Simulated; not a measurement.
**Run report: C2H6Al, single-point calculation**

C2H6Al, multiplicity 2, computed with SVWN5/def2-TZVP, UKS.

The geometry was optimised with PBE0/def2-SVP.

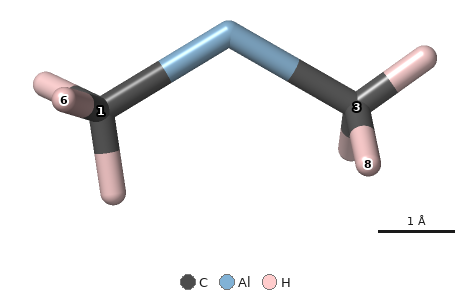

The structure (stick view, seen at a tilt; atoms are numbered from 1 in the order of the input). Sticks mark near contacts. Bond lengths as drawn: Al–C 1.98 Å and C–H 1.10 to 1.11 Å.

The input
```yaml
crystal:
  periodic: [false, false, false]
  atoms:
    - {symbol: C, position_ang: [-0.815203, 1.136709, -0.947191]}
    - {symbol: Al, position_ang: [0.727976, 0.702428, 0.210883]}
    - {symbol: C, position_ang: [0.883210, -1.117016, 0.964033]}
    - {symbol: H, position_ang: [-1.482961, 0.269132, -1.084032]}
    - {symbol: H, position_ang: [-0.481693, 1.475175, -1.942970]}
    - {symbol: H, position_ang: [-1.408712, 1.963659, -0.521170]}
    - {symbol: H, position_ang: [0.920984, -1.853813, 0.141176]}
    - {symbol: H, position_ang: [-0.019185, -1.348713, 1.558398]}
    - {symbol: H, position_ang: [1.764184, -1.273861, 1.603772]}
basis:
  gaussian:
    orbitals: def2-TZVP
magnetization:
  spin_polarized: true
  initial_magnetization: 1
hamiltonian:
  xc: {name: SVWN5}
```

Run on 1 thread of Arm Neoverse V1, 24 GiB of memory available, shared host.

Launched with:
```bash
dft run input.yaml --threads 1 --pin off --max-ram 3480MiB --events-out events.jsonl --progress --plain --runs-dir runs
```

The program's output
```
Functional definition: SVWN5
  name "SVWN5"
  exchange = slater_x
  correlation = vwn5_c
883 factors; their error is unknown
mean field evaluation 1: about -8698.4746 eV, gradient 6.7e1 eV
mean field evaluation 2: about -8642.0532 eV, gradient 9.6e1 eV
mean field evaluation 4: about -8719.1318 eV, gradient 4.0e0 eV
mean field evaluation 8: about -8719.2464 eV, gradient 2.7e-1 eV
mean field evaluation 16: about -8719.2257 eV, gradient 1.1e-4 eV
mean field -8719.22570977 eV, -320.4256347306 hartree, gradient 1.2e-5 eV, S^2 0.750765; 0 other end points of the search recorded, 0 dependent functions left out
reference -8719.22574818 eV, -320.4256361420 hartree; 16, 15 occupied and 119, 120 virtual orbitals, 883 factors
Total energy: -8719.22574818 eV, -320.4256361420 hartree
```

Key numbers

```csv
quantity,value
outcome,converged
total energy,−320.425636 hartree
basis functions,135
⟨S²⟩,0.751
SCF solution under orbital rotations,stable
wall time,2.3 s
peak memory,0.15 GiB
```
